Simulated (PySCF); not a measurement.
# C₄H₇FSi: core binding energies at several levels of theory, part 2 of 4

PySCF 2.14.0. Atoms count from 0. Earlier steps stand in the parts before.

**5. Core holes by ΔSCF: PBE0, X2C**

The job: settings as JSON, then the geometry in Å.

```
{"job": {"kind": "xps", "xc": "PBE0"}, "charge": 0, "multiplicity": 1}
C      3.107957    -0.501549     0.725305
C      1.951397    -0.163346     0.846035
C      0.551659     0.226592     0.960897
C     -0.316446    -0.284369    -0.196954
Si    -2.106998     0.237438    -0.082959
F     -2.157167     1.867252    -0.051716
H      4.136776    -0.794056     0.625258
H      0.489513     1.327133     1.014110
H      0.156283    -0.142757     1.923475
H     -0.278431    -1.386826    -0.246402
H      0.088182     0.075135    -1.158463
H     -2.737715    -0.249450     1.178111
H     -2.879033    -0.228429    -1.268874
```

Method: delta-SCF UKS PBE0, pcX-2 on the ionised atom, pcseg-1 elsewhere, spin-free X2C.

What it wrote:

```text
ground state, core basis on atom 0 (C), 154 functions
  cycle   1  E = -546.13027600  |g| = 5.62e-01
  cycle   2  E = -546.08938645  |g| = 7.66e-01
  cycle   3  E = -546.19413530  |g| = 9.26e-02
  cycle   4  E = -546.19561881  |g| = 3.52e-02
  cycle   5  E = -546.19583279  |g| = 2.07e-02
  cycle   6  E = -546.19593474  |g| = 3.51e-03
  cycle   7  E = -546.19593638  |g| = 9.23e-04
  cycle   8  E = -546.19593649  |g| = 1.26e-04
  E(ground) = -546.19562235 Eh
hole in C 1s of atom 0
  cycle   1  E = -534.97812448  |g| = 1.51e+00
  cycle   2  E = -534.26303973  |g| = 1.79e+00
  cycle   3  E = -535.47716412  |g| = 4.78e-01
  cycle   4  E = -535.53155967  |g| = 1.64e-01
  cycle   5  E = -535.54015279  |g| = 9.12e-02
  cycle   6  E = -535.54349996  |g| = 2.11e-02
  cycle   7  E = -535.54370568  |g| = 1.24e-02
  cycle   8  E = -535.54383413  |g| = 5.22e-03
  cycle   9  E = -535.54387722  |g| = 2.93e-03
  cycle  10  E = -535.54390085  |g| = 1.29e-03
  cycle  11  E = -535.54390343  |g| = 3.83e-04
  E(ion) = -535.54357481 Eh   <S^2> = 0.7932   hole on atom = 1.000   binding energy = 289.857 eV
ground state, core basis on atom 1 (C), 154 functions
  cycle   1  E = -546.19685365  |g| = 6.18e-02
  cycle   2  E = -546.19639525  |g| = 4.85e-02
  cycle   3  E = -546.19648534  |g| = 4.46e-02
  cycle   4  E = -546.19698007  |g| = 1.82e-03
  cycle   5  E = -546.19698102  |g| = 1.48e-04
  E(ground) = -546.19667099 Eh
hole in C 1s of atom 1
  cycle   1  E = -534.96792947  |g| = 1.52e+00
  cycle   2  E = -534.19990250  |g| = 1.86e+00
  cycle   3  E = -535.31334295  |g| = 6.89e-01
  cycle   4  E = -535.49159813  |g| = 2.47e-01
  cycle   5  E = -535.52336713  |g| = 5.01e-02
  cycle   6  E = -535.52480424  |g| = 1.51e-02
  cycle   7  E = -535.52504207  |g| = 7.09e-03
  cycle   8  E = -535.52517619  |g| = 5.04e-03
  cycle   9  E = -535.52527272  |g| = 3.21e-03
  cycle  10  E = -535.52529759  |g| = 1.03e-03
  cycle  11  E = -535.52529755  |g| = 3.46e-04
  E(ion) = -535.52494991 Eh   <S^2> = 0.8093   hole on atom = 1.000   binding energy = 290.392 eV
ground state, core basis on atom 2 (C), 154 functions
  cycle   1  E = -546.19292544  |g| = 5.88e-02
  cycle   2  E = -546.19290588  |g| = 1.83e-02
  cycle   3  E = -546.19288503  |g| = 2.02e-02
  cycle   4  E = -546.19297203  |g| = 6.20e-03
  cycle   5  E = -546.19298247  |g| = 2.62e-04
  E(ground) = -546.19262484 Eh
hole in C 1s of atom 2
  cycle   1  E = -534.93185678  |g| = 1.52e+00
  cycle   2  E = -534.41330251  |g| = 1.70e+00
  cycle   3  E = -535.37484412  |g| = 4.80e-01
  cycle   4  E = -535.41627181  |g| = 3.73e-01
  cycle   5  E = -535.48619314  |g| = 3.80e-02
  cycle   6  E = -535.48684864  |g| = 9.59e-03
  cycle   7  E = -535.48690644  |g| = 1.99e-03
  cycle   8  E = -535.48691168  |g| = 1.21e-03
  cycle   9  E = -535.48691316  |g| = 8.38e-04
  cycle  10  E = -535.48691375  |g| = 2.70e-04
  E(ion) = -535.48649915 Eh   <S^2> = 0.7629   hole on atom = 1.000   binding energy = 291.329 eV
ground state, core basis on atom 3 (C), 154 functions
  cycle   1  E = -546.19363148  |g| = 5.90e-02
  cycle   2  E = -546.19359479  |g| = 2.08e-02
  cycle   3  E = -546.19355475  |g| = 2.44e-02
  cycle   4  E = -546.19368662  |g| = 6.75e-03
  cycle   5  E = -546.19369709  |g| = 6.04e-04
  cycle   6  E = -546.19369789  |g| = 1.01e-04
  E(ground) = -546.19326952 Eh
hole in C 1s of atom 3
  cycle   1  E = -534.95961712  |g| = 1.52e+00
  cycle   2  E = -534.43180717  |g| = 1.72e+00
  cycle   3  E = -535.47345642  |g| = 3.40e-01
  cycle   4  E = -535.48287387  |g| = 2.95e-01
  cycle   5  E = -535.52605969  |g| = 5.34e-02
  cycle   6  E = -535.52733631  |g| = 1.85e-02
  cycle   7  E = -535.52746382  |g| = 4.40e-03
  cycle   8  E = -535.52747337  |g| = 1.69e-03
  cycle   9  E = -535.52747618  |g| = 6.08e-04
  cycle  10  E = -535.52747699  |g| = 2.79e-04
  E(ion) = -535.52700994 Eh   <S^2> = 0.7635   hole on atom = 1.000   binding energy = 290.244 eV
ground state, core basis on atom 4 (Si), 165 functions
  cycle   1  E = -546.26584256  |g| = 2.11e-01
  cycle   2  E = -546.26596059  |g| = 3.56e-02
  cycle   3  E = -546.26598534  |g| = 2.73e-02
  cycle   4  E = -546.26612569  |g| = 7.57e-03
  cycle   5  E = -546.26613970  |g| = 2.42e-03
  cycle   6  E = -546.26614159  |g| = 2.34e-04
  E(ground) = -546.26635454 Eh
hole in Si 1s of atom 4
  cycle   1  E = -477.37371319  |g| = 4.38e+00
  cycle   2  E = -475.95950545  |g| = 2.36e+00
  cycle   3  E = -469.02490921  |g| = 2.92e+00
  cycle   4  E = -478.27218805  |g| = 6.18e-01
  cycle   5  E = -478.36713293  |g| = 4.60e-01
  cycle   6  E = -478.43456123  |g| = 8.39e-02
  cycle   7  E = -478.43778196  |g| = 4.55e-02
  cycle   8  E = -478.43845607  |g| = 2.79e-02
  cycle   9  E = -478.43884098  |g| = 6.70e-03
  cycle  10  E = -478.43886096  |g| = 2.17e-03
  cycle  11  E = -478.43886420  |g| = 3.41e-04
  E(ion) = -478.43905333 Eh   <S^2> = 0.7518   hole on atom = 1.000   binding energy = 1845.675 eV
hole in Si 2p of atom 4
  cycle   1  E = -541.98599754  |g| = 1.22e+00
  cycle   2  E = -540.42572021  |g| = 1.52e+00
  cycle   3  E = -542.01852286  |g| = 6.48e-01
  cycle   4  E = -542.27701805  |g| = 1.81e-01
  cycle   5  E = -542.29007672  |g| = 1.49e-01
  cycle   6  E = -542.30082937  |g| = 5.16e-02
  cycle   7  E = -542.30206906  |g| = 1.59e-02
  cycle   8  E = -542.30217350  |g| = 5.03e-03
  cycle   9  E = -542.30218354  |g| = 1.48e-03
  cycle  10  E = -542.30218408  |g| = 4.00e-04
  E(ion) = -542.30238528 Eh   <S^2> = 0.7520   hole on atom = 1.002   binding energy = 107.865 eV
  2p3/2 = 107.598 eV   2p1/2 = 108.218 eV
ground state, core basis on atom 5 (F), 154 functions
  cycle   1  E = -546.24376224  |g| = 1.10e-01
  cycle   2  E = -546.24368748  |g| = 4.08e-02
  cycle   3  E = -546.24365848  |g| = 4.42e-02
  cycle   4  E = -546.24392968  |g| = 3.29e-03
  cycle   5  E = -546.24393288  |g| = 1.59e-03
  cycle   6  E = -546.24393362  |g| = 1.33e-04
  E(ground) = -546.24438374 Eh
hole in F 1s of atom 5
  cycle   1  E = -519.93354851  |g| = 2.60e+00
  cycle   2  E = -520.09759570  |g| = 1.96e+00
  cycle   3  E = -520.82625850  |g| = 2.14e-01
  cycle   4  E = -520.83208104  |g| = 1.07e-01
  cycle   5  E = -520.83734143  |g| = 3.57e-02
  cycle   6  E = -520.83793050  |g| = 1.09e-02
  cycle   7  E = -520.83799171  |g| = 1.97e-03
  cycle   8  E = -520.83799323  |g| = 5.47e-04
  cycle   9  E = -520.83799371  |g| = 1.77e-04
  E(ion) = -520.83901528 Eh   <S^2> = 0.7550   hole on atom = 1.000   binding energy = 691.315 eV
```

Wall time 62 s (1 thread of Intel Xeon Platinum 8488C, shared host); peak memory 0.63 GiB.

The holes in one table. −ε is the ground-state orbital energy:

| hole | stands for | environment | ΔSCF (eV; 2p as the shell's mean) | −ε (eV) | ⟨S²⟩ |
| --- | --- | --- | --- | --- | --- |
| C1s on C0 | C0 | terminal alkyne carbon | 289.86 | 278.3 | 0.793 |
| C1s on C1 | C1 | alkyne carbon | 290.39 | 278.6 | 0.809 |
| C1s on C2 | C2 | propargylic sp3 CH2 | 291.33 | 279.5 | 0.763 |
| C1s on C3 | C3 | sp3 CH2 bonded to Si | 290.24 | 278.7 | 0.764 |
| Si1s on Si4 | Si4 | silicon bonded to C, F, 2 H | 1845.67 | 1807.6 | 0.752 |
| Si2p on Si4 | Si4 | silicon bonded to C, F, 2 H | 107.80 | 100.4 | 0.752 |
| F1s on F5 | F5 | fluorine bonded to Si | 691.32 | 674.2 | 0.755 |

With the spin-orbit splitting: Si4 2p3/2 107.60, 2p1/2 108.22 eV. The table gives each 2p level as the mean over the whole 2p shell (two parts 2p3/2, one part 2p1/2), which differs a little from the single hole in the log.

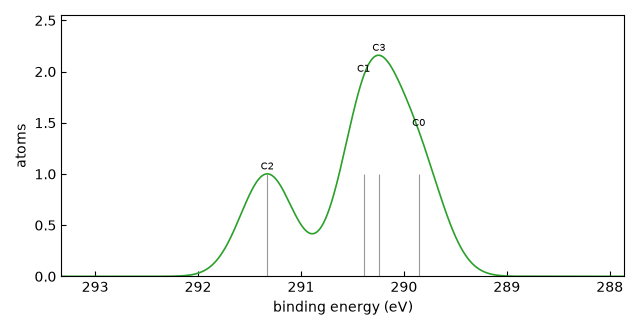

The C1s photoelectron lines, weighted by the number of atoms. Lines are broadened to a width of 0.60 eV (Gaussian).

**6. Core-electron binding energies: PBE, X2C**

The job, as its differences from that of step 5:

```diff
@@ -1,2 +1,2 @@
-{"job": {"kind": "xps", "xc": "PBE0"}, "charge": 0, "multiplicity": 1}
+{"job": {"kind": "xps", "xc": "PBE"}, "charge": 0, "multiplicity": 1}
 C      3.107957    -0.501549     0.725305
```

Level: delta-SCF UKS PBE, pcX-2 on the ionised atom, pcseg-1 elsewhere, spin-free X2C.

What it wrote:

```text
ground state, core basis on atom 0 (C), 154 functions
  cycle   1  E = -546.05013121  |g| = 6.76e-01
  cycle   2  E = -545.86466304  |g| = 1.20e+00
  cycle   3  E = -546.14694651  |g| = 1.80e-01
  cycle   4  E = -546.15295385  |g| = 5.55e-02
  cycle   5  E = -546.15344109  |g| = 3.25e-02
  cycle   6  E = -546.15366999  |g| = 1.26e-02
  cycle   7  E = -546.15370845  |g| = 3.24e-03
  cycle   8  E = -546.15371255  |g| = 3.82e-04
  E(ground) = -546.15324175 Eh
hole in C 1s of atom 0
  cycle   1  E = -534.95082428  |g| = 1.52e+00
  cycle   2  E = -529.87975632  |g| = 2.82e+00
  cycle   3  E = -534.94116678  |g| = 9.96e-01
  cycle   4  E = -535.14632592  |g| = 8.88e-01
  cycle   5  E = -535.47611480  |g| = 2.95e-01
  cycle   6  E = -535.51120080  |g| = 1.07e-01
  cycle   7  E = -535.51719375  |g| = 3.03e-02
  cycle   8  E = -535.51749313  |g| = 1.46e-02
  cycle   9  E = -535.51759241  |g| = 5.21e-03
  cycle  10  E = -535.51760702  |g| = 1.53e-03
  cycle  11  E = -535.51760975  |g| = 4.63e-04
  E(ion) = -535.51712277 Eh   <S^2> = 0.7763   hole on atom = 1.000   binding energy = 289.424 eV
ground state, core basis on atom 1 (C), 154 functions
  cycle   1  E = -546.15426055  |g| = 7.72e-02
  cycle   2  E = -546.15251433  |g| = 8.77e-02
  cycle   3  E = -546.15263056  |g| = 8.45e-02
  cycle   4  E = -546.15443993  |g| = 8.41e-03
  cycle   5  E = -546.15446384  |g| = 6.34e-04
  cycle   6  E = -546.15446086  |g| = 3.39e-04
  E(ground) = -546.15400236 Eh
hole in C 1s of atom 1
  cycle   1  E = -534.94093571  |g| = 1.53e+00
  cycle   2  E = -528.89568750  |g| = 3.12e+00
  cycle   3  E = -534.82379870  |g| = 1.05e+00
  cycle   4  E = -535.10969929  |g| = 9.32e-01
  cycle   5  E = -535.46391452  |g| = 2.78e-01
  cycle   6  E = -535.48287475  |g| = 1.72e-01
  cycle   7  E = -535.49817578  |g| = 4.14e-02
  cycle   8  E = -535.49882521  |g| = 1.71e-02
  cycle   9  E = -535.49897851  |g| = 4.72e-03
  cycle  10  E = -535.49899596  |g| = 1.65e-03
  cycle  11  E = -535.49899969  |g| = 8.24e-04
  cycle  12  E = -535.49900176  |g| = 6.32e-04
  cycle  13  E = -535.49900173  |g| = 1.47e-04
  E(ion) = -535.49849099 Eh   <S^2> = 0.7832   hole on atom = 1.000   binding energy = 289.951 eV
ground state, core basis on atom 2 (C), 154 functions
  cycle   1  E = -546.15039452  |g| = 7.31e-02
  cycle   2  E = -546.15028272  |g| = 2.79e-02
  cycle   3  E = -546.15006819  |g| = 4.02e-02
  cycle   4  E = -546.15039143  |g| = 1.72e-02
  cycle   5  E = -546.15046588  |g| = 8.79e-04
  cycle   6  E = -546.15046672  |g| = 2.68e-04
  E(ground) = -546.14993998 Eh
hole in C 1s of atom 2
  cycle   1  E = -534.90276766  |g| = 1.53e+00
  cycle   2  E = -533.57868356  |g| = 2.20e+00
  cycle   3  E = -535.15439027  |g| = 7.68e-01
  cycle   4  E = -535.22565307  |g| = 6.59e-01
  cycle   5  E = -535.45545775  |g| = 9.17e-02
  cycle   6  E = -535.45896750  |g| = 3.35e-02
  cycle   7  E = -535.45954401  |g| = 9.31e-03
  cycle   8  E = -535.45957147  |g| = 4.60e-03
  cycle   9  E = -535.45957902  |g| = 1.03e-03
  cycle  10  E = -535.45958250  |g| = 3.97e-04
  E(ion) = -535.45898449 Eh   <S^2> = 0.7604   hole on atom = 1.000   binding energy = 290.916 eV
ground state, core basis on atom 3 (C), 154 functions
  cycle   1  E = -546.15119524  |g| = 7.30e-02
  cycle   2  E = -546.15104512  |g| = 3.10e-02
  cycle   3  E = -546.15075680  |g| = 4.65e-02
  cycle   4  E = -546.15119774  |g| = 1.66e-02
  cycle   5  E = -546.15126853  |g| = 1.85e-03
  cycle   6  E = -546.15127021  |g| = 3.29e-04
  E(ground) = -546.15064656 Eh
hole in C 1s of atom 3
  cycle   1  E = -534.92959214  |g| = 1.53e+00
  cycle   2  E = -533.38239865  |g| = 2.32e+00
  cycle   3  E = -535.32150970  |g| = 5.88e-01
  cycle   4  E = -535.24052689  |g| = 6.85e-01
  cycle   5  E = -535.48277605  |g| = 1.80e-01
  cycle   6  E = -535.49806763  |g| = 5.92e-02
  cycle   7  E = -535.49925791  |g| = 2.16e-02
  cycle   8  E = -535.49943384  |g| = 5.22e-03
  cycle   9  E = -535.49944565  |g| = 1.42e-03
  cycle  10  E = -535.49944559  |g| = 4.08e-04
  E(ion) = -535.49876873 Eh   <S^2> = 0.7610   hole on atom = 1.000   binding energy = 289.852 eV
ground state, core basis on atom 4 (Si), 165 functions
  cycle   1  E = -546.22364779  |g| = 2.70e-01
  cycle   2  E = -546.22365761  |g| = 5.45e-02
  cycle   3  E = -546.22355718  |g| = 4.93e-02
  cycle   4  E = -546.22397079  |g| = 1.82e-02
  cycle   5  E = -546.22403846  |g| = 7.24e-03
  cycle   6  E = -546.22405231  |g| = 1.17e-03
  cycle   7  E = -546.22405352  |g| = 3.07e-04
  E(ground) = -546.22430857 Eh
hole in Si 1s of atom 4
  cycle   1  E = -477.36700256  |g| = 4.42e+00
  cycle   2  E = -472.09375881  |g| = 3.30e+00
  cycle   3  E = -433.03659760  |g| = 5.86e+00
  cycle   4  E = -474.71563960  |g| = 2.55e+00
  cycle   5  E = -478.23886421  |g| = 6.40e-01
  cycle   6  E = -478.33468800  |g| = 5.06e-01
  cycle   7  E = -478.41815569  |g| = 2.19e-01
  cycle   8  E = -478.42676348  |g| = 1.73e-01
  cycle   9  E = -478.44123476  |g| = 3.74e-02
  cycle  10  E = -478.44202518  |g| = 9.43e-03
  cycle  11  E = -478.44206921  |g| = 2.45e-03
  cycle  12  E = -478.44207165  |g| = 7.86e-04
  cycle  13  E = -478.44207195  |g| = 2.17e-04
  E(ion) = -478.44229969 Eh   <S^2> = 0.7514   hole on atom = 1.000   binding energy = 1844.442 eV
hole in Si 2p of atom 4
  cycle   1  E = -541.95464101  |g| = 1.23e+00
  cycle   2  E = -537.86248484  |g| = 2.53e+00
  cycle   3  E = -541.83464944  |g| = 8.33e-01
  cycle   4  E = -542.25121942  |g| = 2.14e-01
  cycle   5  E = -542.20855465  |g| = 3.60e-01
  cycle   6  E = -542.26870460  |g| = 1.03e-01
  cycle   7  E = -542.27406638  |g| = 2.80e-02
  cycle   8  E = -542.27434872  |g| = 8.04e-03
  cycle   9  E = -542.27437382  |g| = 3.69e-03
  cycle  10  E = -542.27438075  |g| = 6.88e-04
  cycle  11  E = -542.27438030  |g| = 1.97e-04
  E(ion) = -542.27462180 Eh   <S^2> = 0.7514   hole on atom = 1.002   binding energy = 107.476 eV
  2p3/2 = 107.195 eV   2p1/2 = 107.825 eV
ground state, core basis on atom 5 (F), 154 functions
  cycle   1  E = -546.20056637  |g| = 1.38e-01
  cycle   2  E = -546.20011713  |g| = 6.70e-02
  cycle   3  E = -546.19962422  |g| = 8.90e-02
  cycle   4  E = -546.20078659  |g| = 1.50e-02
  cycle   5  E = -546.20083223  |g| = 7.11e-03
  cycle   6  E = -546.20084453  |g| = 3.92e-04
  E(ground) = -546.20142662 Eh
hole in F 1s of atom 5
  cycle   1  E = -519.89455544  |g| = 2.62e+00
  cycle   2  E = -518.20275160  |g| = 2.60e+00
  cycle   3  E = -515.21632101  |g| = 2.51e+00
  cycle   4  E = -520.74751532  |g| = 3.69e-01
  cycle   5  E = -520.77441273  |g| = 2.26e-01
  cycle   6  E = -520.79990225  |g| = 7.79e-02
  cycle   7  E = -520.80300433  |g| = 3.02e-02
  cycle   8  E = -520.80304951  |g| = 2.88e-02
  cycle   9  E = -520.80346898  |g| = 5.01e-03
  cycle  10  E = -520.80348460  |g| = 6.63e-04
  cycle  11  E = -520.80348462  |g| = 2.60e-04
  E(ion) = -520.80480125 Eh   <S^2> = 0.7540   hole on atom = 1.000   binding energy = 691.077 eV
```

Run time: 39 s. Hardware: 1 thread of Intel Xeon Platinum 8488C, shared host; peak memory 0.58 GiB.

The holes in one table. −ε is the ground-state orbital energy:

| hole | stands for | environment | ΔSCF (eV; 2p as the shell's mean) | −ε (eV) | ⟨S²⟩ |
| --- | --- | --- | --- | --- | --- |
| C1s on C0 | C0 | terminal alkyne carbon | 289.42 | 269.0 | 0.776 |
| C1s on C1 | C1 | alkyne carbon | 289.95 | 269.2 | 0.783 |
| C1s on C2 | C2 | propargylic sp3 CH2 | 290.92 | 270.2 | 0.760 |
| C1s on C3 | C3 | sp3 CH2 bonded to Si | 289.85 | 269.5 | 0.761 |
| Si1s on Si4 | Si4 | silicon bonded to C, F, 2 H | 1844.44 | 1784.4 | 0.751 |
| Si2p on Si4 | Si4 | silicon bonded to C, F, 2 H | 107.41 | 94.9 | 0.751 |
| F1s on F5 | F5 | fluorine bonded to Si | 691.08 | 660.2 | 0.754 |

With the spin-orbit splitting: Si4 2p3/2 107.20, 2p1/2 107.82 eV. The table gives each 2p level as the mean over the whole 2p shell (two parts 2p3/2, one part 2p1/2), which differs a little from the single hole in the log.

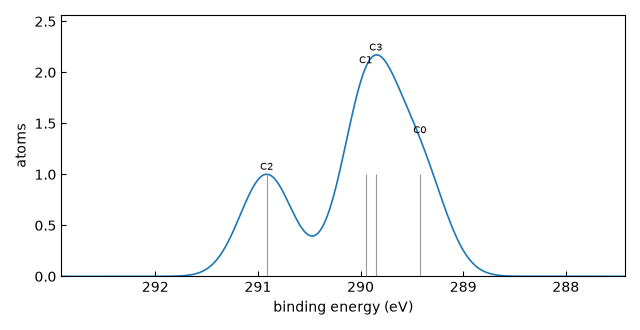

The C1s photoelectron lines, weighted by the number of atoms. Lines are broadened to a width of 0.60 eV (Gaussian).

(Part 2 of 4 ends here.)
